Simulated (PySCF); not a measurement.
# C4H10FNSi: what the fields show

```csv
atom,x (Å),y (Å),z (Å)
F,-0.8883,-0.0217,2.8637
C,-1.3661,0.2688,1.6083
C,-0.4626,1.1750,0.7690
C,-0.5925,0.1834,-0.4012
N,0.6021,-0.1679,-1.1042
Si,2.1850,-0.3323,-0.4409
C,-1.2047,-0.8525,0.5806
H,-2.3895,0.6286,1.7450
H,-0.8090,2.1899,0.5934
H,0.5446,1.1974,1.1729
H,-1.3433,0.5241,-1.1230
H,0.3949,-0.7259,-1.9178
H,2.9433,-0.9553,-1.5225
H,2.2584,-1.1633,0.7688
H,2.6952,1.0055,-0.1255
H,-2.1115,-1.3639,0.2671
H,-0.4629,-1.5780,0.9057
```

Geometry: GFN2-xTB.

Level of theory: PySCF 2.14.0, PBE0/pcSseg-1, SCF density, gas phase, non-relativistic.

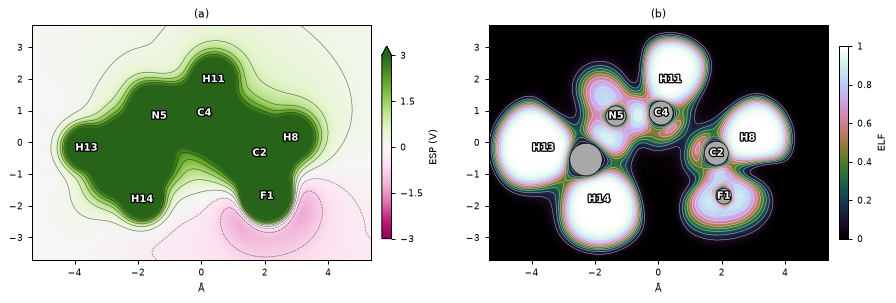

Figure 1. (a) molecular electrostatic potential; (b) electron localisation function on the plane of atoms F1, C2 and H8. Grey discs cover the atomic cores in the ELF map.

### Interpret the plot.

The plane passes through F, C, N and H nuclei.
C–F (1.37 Å): the ELF peaks at about 0.85 between the atoms: a shared but strongly polarised pair.
C–N (1.43 Å): the ELF peaks at about 0.90 between the atoms, as expected for localised, covalent bonding.
C–H (1.09 Å): the ELF climbs to about 1 towards the hydrogen, as it does in any bond to H (a covalent bond by its length).
The ELF also peaks beside F1, away from the bonds: lone-pair regions.
In this plane, outside the dense part of the molecule, the potential is most negative (−1.3 V) near F1.

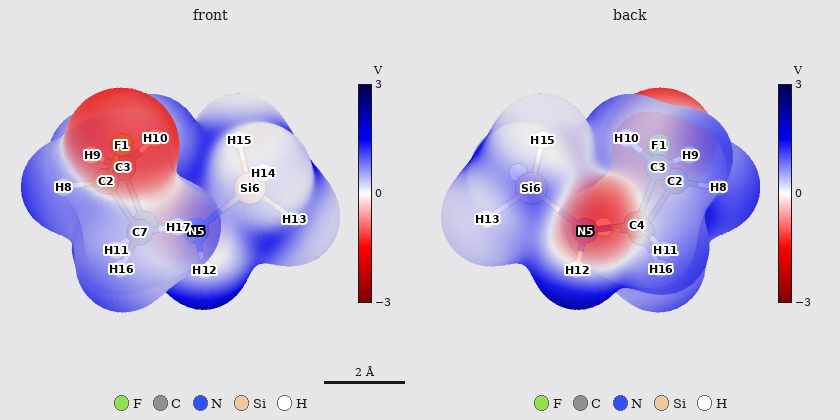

Figure 2. The electrostatic potential painted on the density surface at 0.004 e/bohr³, seen from the front and from behind; red is negative and blue positive.

### Which sites attract a positive test charge, and which a negative one?

A positive charge is drawn to the negative regions and a negative charge to the positive ones. The most negative region (about −1.2 V, or −28 kcal/mol for a unit charge) lies over F1 and N5, the most positive (about +2.1 V, or +48 kcal/mol for a unit charge) over H12.

Run time: the PBE0/pcSseg-1 NMR shielding run behind this (17 atoms in its input) took 28 s on one thread of Arm Neoverse V2, with a peak memory of 0.81 GiB. The host was shared with other jobs.
